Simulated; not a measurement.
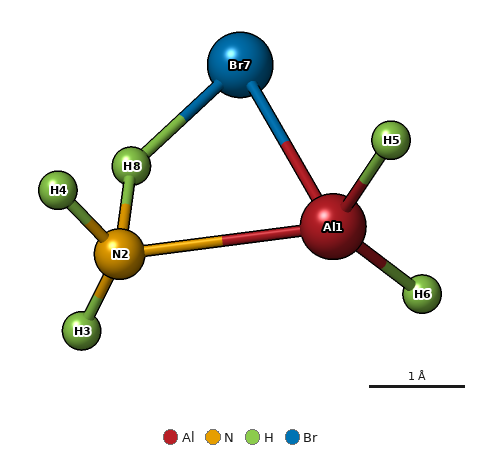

Fig. 1: The input geometry (ball-and-stick view, seen at a tilt; atoms are numbered from 1 in the order of the input). Sticks mark near contacts. Bond lengths as drawn: Al–Br 2.71 Å, Al–H 1.56 Å, Al–N 2.27 Å, Br–H 1.78 Å and H–N 1.06 to 1.29 Å.

Geometry relaxation, with input and output: AlNH₅Br

The run: geometry relaxation of AlNH₅Br. Method and program: RHF/def2-SVP.

The input holds or restrains some coordinates. It belongs to a series of runs on one base structure; here: pulled along the bonds that form and break, towards end A. Figures and captions count atoms from 1; the log counts them from 0 in places.

**Input**
```yaml
crystal:
  periodic: [false, false, false]
  atoms:
    - { symbol: Al, position_ang: [0.0, 0.0, 0.0] }
    - { symbol: "N", position_ang: [0.0, 0.0, 2.27] }
    - { symbol: H, position_ang: [-0.877, -0.2713, 2.8] }
    - { symbol: H, position_ang: [0.877, 0.2713, 2.8] }
    - { symbol: H, position_ang: [1.351, 0.0, -0.78] }
    - { symbol: H, position_ang: [-1.351, 0.0, -0.78] }
    - { symbol: Br, position_ang: [-0.339, 2.5493, 0.8545] }
    - { symbol: H, position_ang: [-0.1688, 1.2694, 2.0782] }
basis:
  gaussian: { orbitals: def2-SVP }
hamiltonian:
  xc: hf
relax:
  f_tol: 0.15
  max_steps: 25
  restrain:
    - { distance: [0, 6], at: 3.61, k: 30.0 }
    - { distance: [7, 1], at: 2.26, k: 30.0 }
    - { distance: [0, 1], at: 1.92, k: 30.0 }
    - { distance: [7, 6], at: 1.55, k: 30.0 }
output:
  orbitals: {}
```

Hardware: 1 thread of Arm Neoverse V1, 24 GiB of memory available, shared host.

Run as:
```bash
dft run input.yaml --threads 1 --pin off --max-ram 2048MiB --backend cpu --events-out ev --progress --plain --runs-dir out
```

**The program's output**
```
The last accepted step is kept in [file] (removed where the run ends without a failure and the disk answers)
Engine: dft, aarch64-unknown-linux-gnu
Functional definition: HF
  exchange = exact_x
  correlation = 0
936 factors; integrals over basis functions are off by at most 3.1e-4 eV
mean field evaluation 1: about -78129.0586 eV, gradient 2.5e1 eV
mean field evaluation 2: about -78129.0911 eV, gradient 2.5e1 eV
mean field evaluation 4: about -78130.7498 eV, gradient 2.5e0 eV
mean field evaluation 8: about -78130.7752 eV, gradient 1.7e-1 eV
mean field -78130.77535715 eV, -2871.2530354335 hartree, gradient 1.8e-5 eV, S^2 0.000000; 0 other end points of the search recorded, 0 dependent functions left out
the calculation of the forces begins
reference -78130.77535715 eV, -2871.2530354335 hartree; 30, 30 occupied and 59, 59 virtual orbitals, 936 factors
relax step   1: F+E_penalty+E_count = -78130.77535715 eV  Δ(F+E_penalty+E_count) = +0.000e0 eV  max|allowed force component| = 3.834e0 eV/Å  E_restraint = 28.74643873 eV  max|allowed force component, restraints' pulls added| = 2.967e1 eV/Å  Δτ_max = 0.0000 Å  (34 SCF iters, accepted)
  distance Al 0 - Br 6 = 2.7100 Å
  distance H 7 - N 1 = 1.2949 Å
  distance Al 0 - N 1 = 2.2700 Å
  distance H 7 - Br 6 = 1.7789 Å
these checks for a lower state are left out or cut short: starts, cluster_reference, orbital_swaps, neighbouring_geometries, increment
936 factors; integrals over basis functions are off by at most 3.5e-4 eV
mean field evaluation 16: about -78130.0604 eV, gradient 7.8e-3 eV
mean field -78130.06039120 eV, -2871.2267609195 hartree, gradient 2.4e-5 eV, S^2 0.000000; 0 other end points of the search recorded, 0 dependent functions left out
the calculation of the forces begins
reference -78130.06039120 eV, -2871.2267609195 hartree; 30, 30 occupied and 59, 59 virtual orbitals, 936 factors
relax step   2: F+E_penalty+E_count = -78130.06039120 eV  Δ(F+E_penalty+E_count) = +7.150e-1 eV  max|allowed force component| = 2.426e0 eV/Å  E_restraint = 12.92922639 eV  max|allowed force component, restraints' pulls added| = 2.285e1 eV/Å  Δτ_max = 0.1949 Å  (33 SCF iters, accepted)
  distance Al 0 - Br 6 = 3.0498 Å
  distance H 7 - N 1 = 1.5780 Å
  distance Al 0 - N 1 = 2.1715 Å
  distance H 7 - Br 6 = 1.6902 Å
these checks for a lower state are left out or cut short: starts, cluster_reference, orbital_swaps, neighbouring_geometries, increment
936 factors; integrals over basis functions are off by at most 5.8e-4 eV
mean field -78130.13750167 eV, -2871.2295946772 hartree, gradient 1.9e-5 eV, S^2 0.000000; 0 other end points of the search recorded, 0 dependent functions left out
the calculation of the forces begins
reference -78130.13750167 eV, -2871.2295946772 hartree; 30, 30 occupied and 59, 59 virtual orbitals, 936 factors
relax step   3: F+E_penalty+E_count = -78130.13750167 eV  Δ(F+E_penalty+E_count) = -7.711e-2 eV  max|allowed force component| = 2.037e0 eV/Å  E_restraint = 3.80059326 eV  max|allowed force component, restraints' pulls added| = 1.223e1 eV/Å  Δτ_max = 0.1949 Å  (32 SCF iters, accepted)
  distance Al 0 - Br 6 = 3.2805 Å
  distance H 7 - N 1 = 1.9089 Å
  distance Al 0 - N 1 = 2.0659 Å
  distance H 7 - Br 6 = 1.5651 Å
these checks for a lower state are left out or cut short: starts, cluster_reference, orbital_swaps, neighbouring_geometries, increment
936 factors; integrals over basis functions are off by at most 7.7e-4 eV
mean field evaluation 32: about -78130.7595 eV, gradient 2.0e-5 eV
mean field -78130.75953112 eV, -2871.2524538377 hartree, gradient 2.0e-5 eV, S^2 0.000000; 0 other end points of the search recorded, 0 dependent functions left out
the calculation of the forces begins
reference -78130.75953112 eV, -2871.2524538377 hartree; 30, 30 occupied and 59, 59 virtual orbitals, 936 factors
relax step   4: F+E_penalty+E_count = -78130.75953112 eV  Δ(F+E_penalty+E_count) = -6.220e-1 eV  max|allowed force component| = 1.640e0 eV/Å  E_restraint = 0.32300905 eV  max|allowed force component, restraints' pulls added| = 3.932e0 eV/Å  Δτ_max = 0.1945 Å  (30 SCF iters, accepted)
  distance Al 0 - Br 6 = 3.5012 Å
  distance H 7 - N 1 = 2.1950 Å
  distance Al 0 - N 1 = 1.9411 Å
  distance H 7 - Br 6 = 1.4790 Å
these checks for a lower state are left out or cut short: starts, cluster_reference, orbital_swaps, neighbouring_geometries, increment
936 factors; integrals over basis functions are off by at most 7.7e-4 eV
mean field -78131.40386164 eV, -2871.2761325477 hartree, gradient 1.5e-5 eV, S^2 0.000000; 0 other end points of the search recorded, 0 dependent functions left out
the calculation of the forces begins
reference -78131.40386164 eV, -2871.2761325477 hartree; 30, 30 occupied and 59, 59 virtual orbitals, 936 factors
relax step   5: F+E_penalty+E_count = -78131.40386164 eV  Δ(F+E_penalty+E_count) = -6.443e-1 eV  max|allowed force component| = 1.389e0 eV/Å  E_restraint = 0.09006294 eV  max|allowed force component, restraints' pulls added| = 9.810e-1 eV/Å  Δτ_max = 0.1946 Å  (30 SCF iters, accepted)
  distance Al 0 - Br 6 = 3.5884 Å
  distance H 7 - N 1 = 2.2673 Å
  distance Al 0 - N 1 = 1.8744 Å
  distance H 7 - Br 6 = 1.4916 Å
these checks for a lower state are left out or cut short: starts, cluster_reference, orbital_swaps, neighbouring_geometries, increment
936 factors; integrals over basis functions are off by at most 7.3e-4 eV
mean field -78131.53185871 eV, -2871.2808363533 hartree, gradient 1.9e-5 eV, S^2 0.000000; 0 other end points of the search recorded, 0 dependent functions left out
the calculation of the forces begins
reference -78131.53185871 eV, -2871.2808363533 hartree; 30, 30 occupied and 59, 59 virtual orbitals, 936 factors
relax step   6: F+E_penalty+E_count = -78131.53185871 eV  Δ(F+E_penalty+E_count) = -1.280e-1 eV  max|allowed force component| = 1.663e0 eV/Å  E_restraint = 0.08020219 eV  max|allowed force component, restraints' pulls added| = 3.958e-1 eV/Å  Δτ_max = 0.1999 Å  (30 SCF iters, accepted)
  distance Al 0 - Br 6 = 3.6148 Å
  distance H 7 - N 1 = 2.2536 Å
  distance Al 0 - N 1 = 1.8703 Å
  distance H 7 - Br 6 = 1.4969 Å
these checks for a lower state are left out or cut short: starts, cluster_reference, orbital_swaps, neighbouring_geometries, increment
936 factors; integrals over basis functions are off by at most 7.8e-4 eV
mean field -78131.57522745 eV, -2871.2824301249 hartree, gradient 1.0e-5 eV, S^2 0.000000; 0 other end points of the search recorded, 0 dependent functions left out
the calculation of the forces begins
reference -78131.57522745 eV, -2871.2824301249 hartree; 30, 30 occupied and 59, 59 virtual orbitals, 936 factors
relax step   7: F+E_penalty+E_count = -78131.57522745 eV  Δ(F+E_penalty+E_count) = -4.337e-2 eV  max|allowed force component| = 1.603e0 eV/Å  E_restraint = 0.09046393 eV  max|allowed force component, restraints' pulls added| = 1.061e-1 eV/Å  Δτ_max = 0.1735 Å  (31 SCF iters, accepted)
  distance Al 0 - Br 6 = 3.6137 Å
  distance H 7 - N 1 = 2.2536 Å
  distance Al 0 - N 1 = 1.8695 Å
  distance H 7 - Br 6 = 1.4914 Å
936 factors; integrals over basis functions are off by at most 7.8e-4 eV
mean field evaluation 64: about -78131.5751 eV, gradient 1.6e-1 eV
```

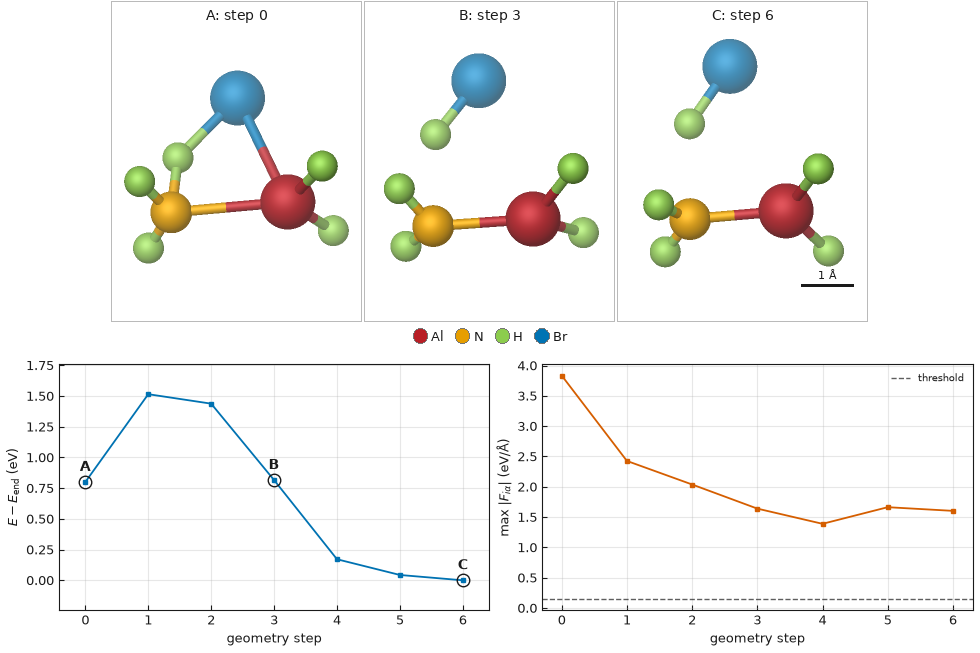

Fig. 2: Frames of the restrained relaxation (ball-and-stick view, seen at a tilt) above the curves, on which the letters mark them (the first geometry is step 0 here and step 1 in the log).

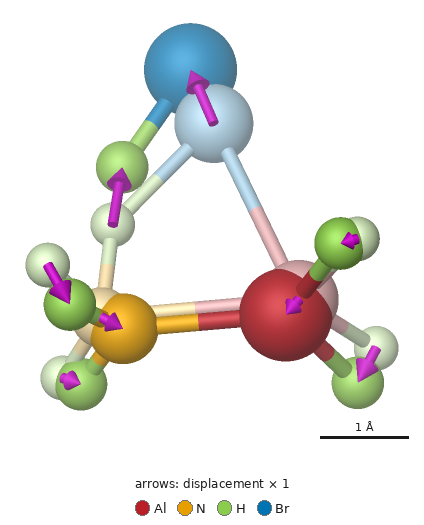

Fig. 3: Start (faint) and end (solid) with the displacements as pink arrows, at true length (ball-and-stick view, seen at a tilt). The two geometries are laid on each other by the best rigid fit. The energy falls by 0.800 eV in 6 geometry steps. Largest force component: 3.8 eV/Å at the start, 1.6 eV/Å at the end. The atom that moves furthest after the best rigid fit is H8 (0.81 Å). By element the largest moves are H 0.81 Å, Br 0.77 Å, N 0.30 Å, Al 0.25 Å. Distances before and after: N2–H8 1.295 → 2.254 Å, Al1–Br7 2.710 → 3.614 Å, Al1–N2 2.270 → 1.870 Å, Br7–H8 1.779 → 1.491 Å. Bonds break: Al1–Br7 (2.71 → 3.61 Å). Among the angles that change: H3–N2–H4 120.0° → 109.6°, H5–Al1–H6 120.0° → 124.9°, Al1–N2–H3 120.0° → 124.5°. (Atoms are counted from 1 in the order of the input.)

```
mean field -78131.57522745 eV, -2871.2824301249 hartree, gradient 1.0e-5 eV, S^2 0.000000; 1 other end points of the search recorded, 0 dependent functions left out
the calculation of the forces begins
reference -78131.57522745 eV, -2871.2824301249 hartree; 30, 30 occupied and 59, 59 virtual orbitals, 936 factors
Total energy: -78131.57522745 eV, -2871.2824301249 hartree
Atom 0 at     0.029073    -0.189813     0.158830 Å, force    -0.097109    -0.106045     1.538164 eV/Å
Atom 1 at     0.006347    -0.177440     2.028198 Å, force     0.050540     0.155407    -1.602507 eV/Å
Atom 2 at    -0.787369    -0.426688     2.588699 Å, force    -0.035732    -0.044593    -0.056348 eV/Å
Atom 3 at     0.840642    -0.245227     2.578006 Å, force     0.092856    -0.000528     0.081020 eV/Å
Atom 4 at     1.408858    -0.059846    -0.586353 Å, force    -0.005092     0.006391     0.067654 eV/Å
Atom 5 at    -1.354826    -0.417741    -0.547797 Å, force    -0.020664     0.019587    -0.042148 eV/Å
Atom 6 at    -0.368496     3.279764     1.087728 Å, force     0.073020    -1.248448     0.921197 eV/Å
Atom 7 at    -0.282030     2.055691     1.935388 Å, force    -0.057819     1.218229    -0.907031 eV/Å
Dipole moment:     0.052877    -0.364931     0.307609 e Å
```

**Trajectory as extended XYZ (Å, eV, eV/Å), 7 frames, from step=1 to step=7**
```
8
Properties=species:S:1:pos:R:3:forces:R:3 step=1 energy=-78130.77536
Al    0.0000    0.0000    0.0000   -0.1777   2.0796   1.6406
N     0.0000    0.0000    2.2700   -0.4200   3.8340  -0.8727
H    -0.8770   -0.2713    2.8000    2.4551   0.2421  -0.4628
H     0.8770    0.2713    2.8000   -1.8332  -1.8920  -0.3502
H     1.3510    0.0000   -0.7800    0.3100  -0.4944   0.3678
H    -1.3510    0.0000   -0.7800   -0.2704  -0.8105   0.2967
Br   -0.3390    2.5493    0.8545    0.1406   0.7013  -0.8986
H    -0.1688    1.2694    2.0782   -0.2044  -3.6600   0.2791
8
Properties=species:S:1:pos:R:3:forces:R:3 step=2 energy=-78130.06039
Al    0.0187   -0.1662    0.0400   -0.3713   1.6392   2.1021
N     0.0231   -0.1183    2.2109   -0.1699   2.4259  -0.4532
H    -0.8512   -0.2745    2.7899    2.1848   0.0136  -1.0042
H     0.8532    0.2435    2.7869   -1.9915  -1.7168  -1.1557
H     1.3546   -0.0085   -0.7741    0.1674  -0.4771   0.4330
H    -1.3487   -0.0126   -0.7722    0.1721  -0.7183   0.5723
Br   -0.3591    2.7229    0.9408    0.2094  -0.6947   0.7905
H    -0.1983    1.4324    2.0205   -0.2010  -0.4718  -1.2848
8
Properties=species:S:1:pos:R:3:forces:R:3 step=3 energy=-78130.13750
Al    0.0317   -0.2878    0.0941   -0.3965   1.5158   2.0373
N     0.0496   -0.2594    2.1597    0.0546   1.7468   0.3447
H    -0.8250   -0.2769    2.7698    1.9826  -0.2720  -1.5819
H     0.8240    0.2213    2.7613   -1.9921  -1.8927  -1.9195
H     1.3532   -0.0151   -0.7657   -0.0695  -0.5504   0.5824
H    -1.3412   -0.0215   -0.7606    0.4958  -0.7787   0.7786
Br   -0.3734    2.8375    1.0054    0.2086  -1.2694   1.4148
H    -0.2267    1.6206    1.9787   -0.2835   1.5007  -1.6564
8
Properties=species:S:1:pos:R:3:forces:R:3 step=4 energy=-78130.75953
Al    0.0409   -0.3796    0.1698   -0.2818   1.6395   1.1057
N     0.0691   -0.3535    2.1106   -0.1938   1.2007  -0.2687
H    -0.7721   -0.2961    2.7073    0.6821  -0.5276  -1.0768
H     0.7725    0.1570    2.6860   -0.4783  -1.2071  -1.2389
H     1.3438   -0.0424   -0.7342   -0.1662  -0.6290   0.7037
H    -1.3162   -0.0574   -0.7221    0.5081  -0.8307   0.8608
Br   -0.3917    2.9781    1.0627    0.1324  -0.8758   0.9626
H    -0.2542    1.8125    1.9627   -0.2025   1.2299  -1.0483
8
Properties=species:S:1:pos:R:3:forces:R:3 step=5 energy=-78131.40386
Al    0.0359   -0.2641    0.1554   -0.0301   0.2904   1.2519
N     0.0431   -0.3045    2.0293    0.3385   0.7949  -0.3980
H    -0.7643   -0.3691    2.6384    0.1641  -0.1971  -0.5375
H     0.8159    0.0041    2.6307   -0.4667  -0.6214  -0.8344
H     1.4075   -0.1444   -0.6428   -0.1495  -0.1386   0.2903
H    -1.3510   -0.2071   -0.6229    0.1694  -0.2549   0.2548
Br   -0.4135    3.1659    1.1091    0.1542  -1.2621   0.9895
H    -0.2814    1.9379    1.9455   -0.1798   1.3888  -1.0166
8
Properties=species:S:1:pos:R:3:forces:R:3 step=6 energy=-78131.53186
Al    0.0173   -0.2341    0.1375    0.1622   0.2652   1.6630
N     0.0380   -0.1590    2.0062   -0.0902  -0.1401  -1.0943
H    -0.7385   -0.4267    2.5885    0.0447  -0.0110  -0.1561
H     0.8749   -0.1699    2.5716   -0.1672  -0.0027  -0.3046
H     1.4206   -0.1263   -0.5655   -0.0471  -0.0753  -0.0656
H    -1.3798   -0.3441   -0.5767    0.0276  -0.0949   0.0138
Br   -0.2923    3.2373    1.0971   -0.2653  -1.2499   1.0460
H    -0.4480    2.0415    1.9840    0.3353   1.3087  -1.1022
8
Properties=species:S:1:pos:R:3:forces:R:3 step=7 energy=-78131.57523
Al    0.0291   -0.1898    0.1588   -0.0971  -0.1060   1.5382
N     0.0063   -0.1774    2.0282    0.0505   0.1554  -1.6025
H    -0.7874   -0.4267    2.5887   -0.0357  -0.0446  -0.0563
H     0.8406   -0.2452    2.5780    0.0929  -0.0005   0.0810
H     1.4089   -0.0598   -0.5864   -0.0051   0.0064   0.0677
H    -1.3548   -0.4177   -0.5478   -0.0207   0.0196  -0.0421
Br   -0.3685    3.2798    1.0877    0.0730  -1.2484   0.9212
H    -0.2820    2.0557    1.9354   -0.0578   1.2182  -0.9070
```

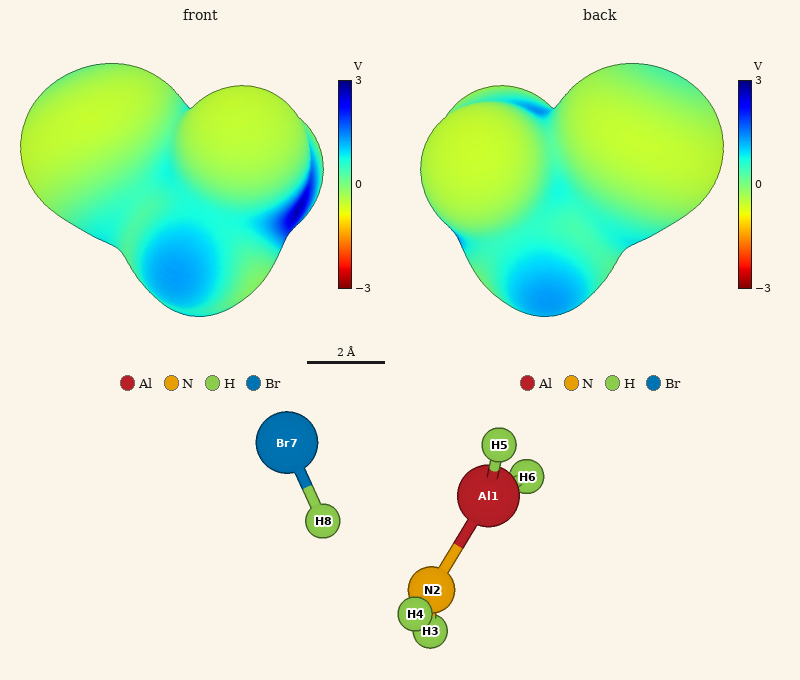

Fig. 4: The molecular electrostatic potential painted on the density surface at 0.001 e/bohr³, seen at a tilt and from behind; the colour scale runs from red (negative) to blue (positive). The bare structure is drawn below in the same view.

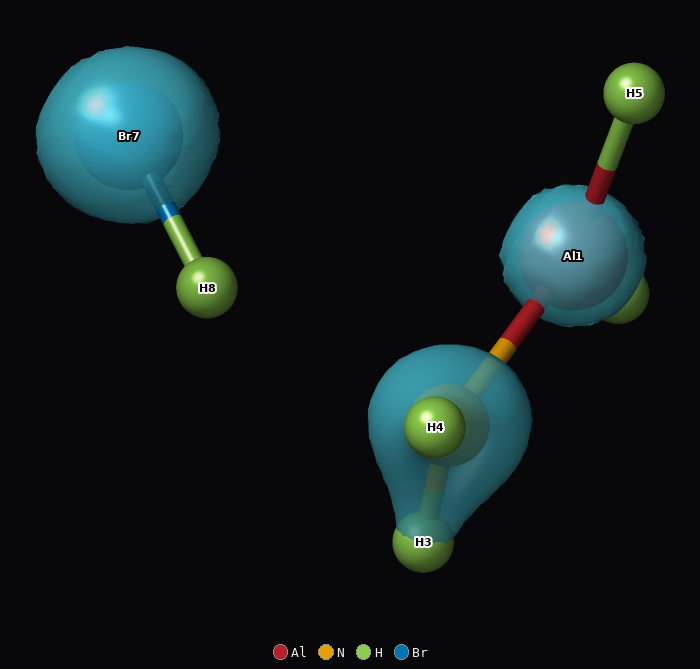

Fig. 5: Isosurface of the electron density at 1.5 e/Å³ (cyan), seen at a tilt. At this value the surface falls into six separate pieces. It is pinched off along the N···H (2.25 Å), Al–N (1.87 Å) and Br–H (1.49 Å) contacts. On the grid the lowest density along these lines, outside the cores, is 0.13 e/Å³ (N···H, 2.25 Å), 0.6 e/Å³ (Al–N, 1.87 Å), 2.3 e/Å³ (N–H, 1.00 Å) and 1.2 e/Å³ (Br–H, 1.49 Å).

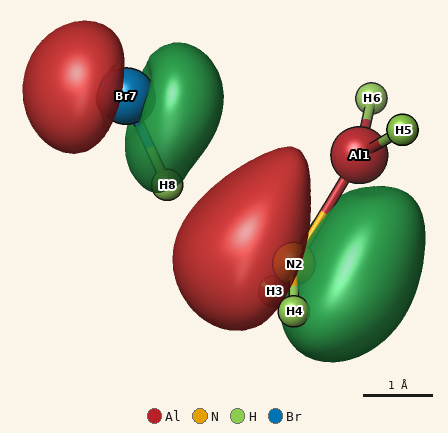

Fig. 6: One frontier orbital at ±0.08 Å⁻³ᐟ² (green and red are the two phases), seen at a tilt. The HOMO, at −10.91 eV.

**Key numbers**

| quantity | value |
| --- | --- |
| outcome | converged under the restraints of the input |
| total energy | −78131.5752 eV |
| mean-field energy | −78131.5752 eV |
| largest force (length of the vector) at the end, held atoms and coordinates included | 1.611 eV/Å |
| wall time | 15 s |
| peak memory | 0.17 GiB |
